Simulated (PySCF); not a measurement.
## NMR shielding calculation of C4H9Ga

C4H9Ga, SMILES [GaH2][CH2]C1CC1, computed with GIAO PBE0/pcSseg-1 NMR shielding, non-relativistic, gas phase (PySCF 2.14.0).

The geometry comes from this level: GFN2-xTB. Figures and captions count atoms from 1; the log counts them from 0 in places.

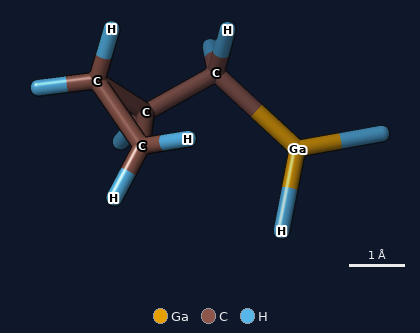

Fig. 1: The structure (stick view, seen at a tilt). Sticks mark near contacts. Bond lengths as drawn: C–C 1.50 to 1.52 Å, C–Ga 2.04 Å, C–H 1.08 to 1.10 Å and Ga–H 1.58 to 1.59 Å.

**Results in brief**

| quantity | value |
| --- | --- |
| outcome | converged |
| total energy | −2081.963606 hartree |
| HOMO | −7.07 eV |
| LUMO | −1.47 eV |
| dipole moment | 0.99 D |
| isotropic shielding, Ga | 1087.3 ppm |
| isotropic shielding, C | 152.9 to 174.2 ppm |
| isotropic shielding, H | 24.6 to 32.0 ppm |
| hardware | 1 CPU thread, shared host |
| wall time | 13 s |
| peak memory | 0.89 GiB |

**Notes**

Spin–orbit coupling is left out, which matters for the heavy atoms.

**Input**
```
{"job": {"xc": "PBE0", "basis": "pcSseg-1", "kind": "nmr", "pop": false}, "charge": 0, "multiplicity": 1}
Ga     2.291540     0.055275    -0.113087
C      0.531343     0.743125     0.664397
C     -0.535327     0.516802    -0.388086
C     -1.831089    -0.143778    -0.024056
C     -0.811498    -0.893892    -0.828118
H      3.699554     0.038431     0.631296
H      2.366288    -0.539335    -1.576970
H      0.572245     1.797968     0.959125
H      0.290477     0.173995     1.571242
H     -0.576767     1.284538    -1.153924
H     -2.734969     0.175555    -0.521759
H     -1.982108    -0.431140     1.005895
H     -1.024405    -1.094713    -1.867497
H     -0.255962    -1.683304    -0.329823
```

The first line tells a small driver script what to run in PySCF; the rest is the geometry in Å.

Command:
```bash
OMP_NUM_THREADS=1 python <driver script> task.json out
```

**Log**
```
coarse grid: 50384 points
cycle   1  E = -2081.8665236309  dE = -1.119e-01  |g| = 9.937e-01  |ddm| = 3.326e+00
cycle   2  E = -2081.8042583599  dE =  6.227e-02  |g| = 1.170e+00  |ddm| = 1.176e+00
cycle   3  E = -2081.9622524106  dE = -1.580e-01  |g| = 8.065e-02  |ddm| = 7.577e-01
cycle   4  E = -2081.9631890826  dE = -9.367e-04  |g| = 3.814e-02  |ddm| = 1.028e-01
cycle   5  E = -2081.9635470386  dE = -3.580e-04  |g| = 4.467e-03  |ddm| = 3.899e-02
cycle   6  E = -2081.9635516239  dE = -4.585e-06  |g| = 9.277e-04  |ddm| = 5.182e-03
final grid: 106472 points
cycle   7  E = -2081.9636057466  dE = -1.039e-07  |g| = 8.514e-04  |ddm| = 2.794e-03
cycle   8  E = -2081.9636057214  dE =  2.519e-08  |g| = 9.532e-04  |ddm| = 1.736e-03
cycle   9  E = -2081.9636059083  dE = -1.869e-07  |g| = 9.950e-05  |ddm| = 8.121e-04
cycle  10  E = -2081.9636059106  dE = -2.244e-09  |g| = 9.827e-06  |ddm| = 1.200e-04
cycle  11  E = -2081.9636059106  dE = -2.547e-11  |g| = 4.434e-06  |ddm| = 1.190e-05
```

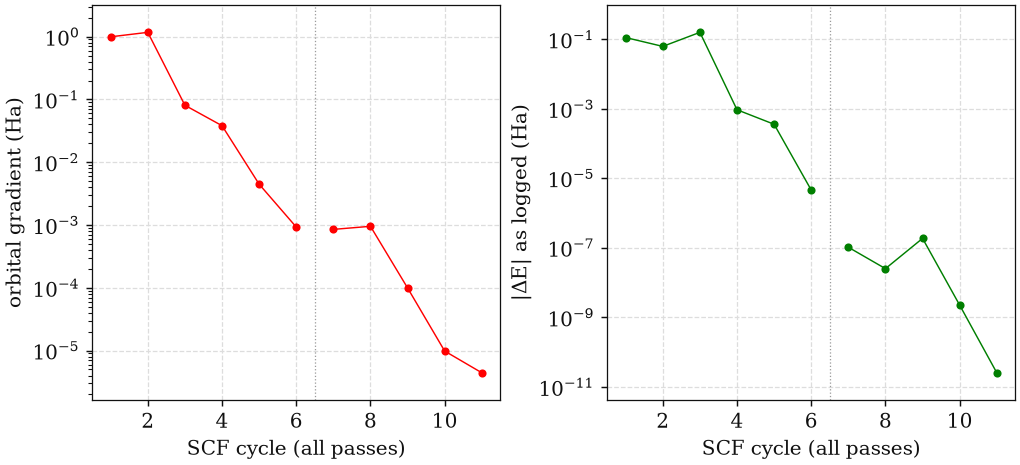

Fig. 2: Convergence of the self-consistent field: orbital gradient and size of the energy change against the SCF cycle. The dotted line marks the change from a coarse to the final integration grid. The first 6 cycles use a coarse grid, the final grid takes over at cycle 7, and the field converges after 11 cycles in all.

```
converged SCF energy = -2081.9636059106

GIAO shielding tensors (ppm)
atom      isotropic    diamagn.    paramagn.     s11        s22        s33       span
  0 Ga    1087.349    2636.738   -1549.389    827.379   1013.725   1420.942    593.563
  1 C      152.886     249.060     -96.174    131.961    154.644    172.052     40.092
  2 C      174.062     250.509     -76.447    141.046    165.144    215.996     74.951
  3 C      171.641     253.477     -81.835    138.227    171.165    205.531     67.305
  4 C      174.186     251.988     -77.803    139.249    170.602    212.706     73.457
  5 H       24.659      27.056      -2.396     19.161     21.044     33.773     14.611
  6 H       24.645      27.891      -3.246     20.251     21.724     31.959     11.708
  7 H       29.652      29.674      -0.022     24.726     28.135     36.095     11.369
  8 H       31.164      30.884       0.280     25.928     30.978     36.584     10.656
  9 H       30.596      32.026      -1.430     24.077     28.035     39.674     15.597
 10 H       30.949      30.527       0.422     25.090     26.657     41.101     16.012
 11 H       31.486      31.704      -0.219     25.870     29.341     39.247     13.377
 12 H       30.817      31.069      -0.252     25.433     26.434     40.583     15.150
 13 H       32.034      31.965       0.069     27.887     29.437     38.779     10.892
```

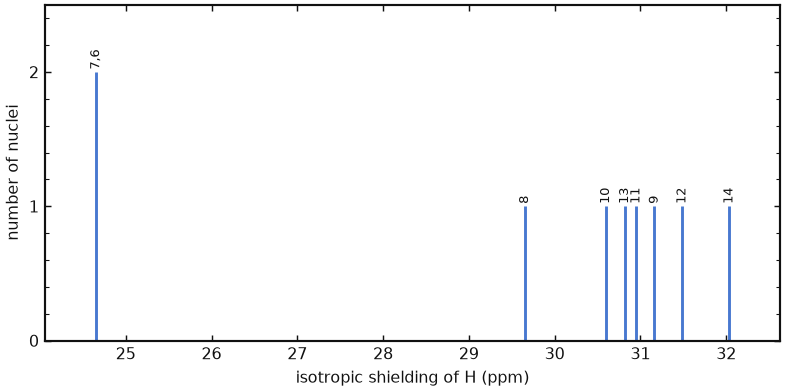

Fig. 3: Isotropic shieldings of the hydrogen nuclei in this fixed geometry, labelled by atom number; shielding grows to the right, so chemical shift grows to the left. The least shielded is H7 (24.6 ppm), the most shielded H14 (32.0 ppm).

Hardware used: one thread of Arm Neoverse V1. The machine was shared with other jobs.
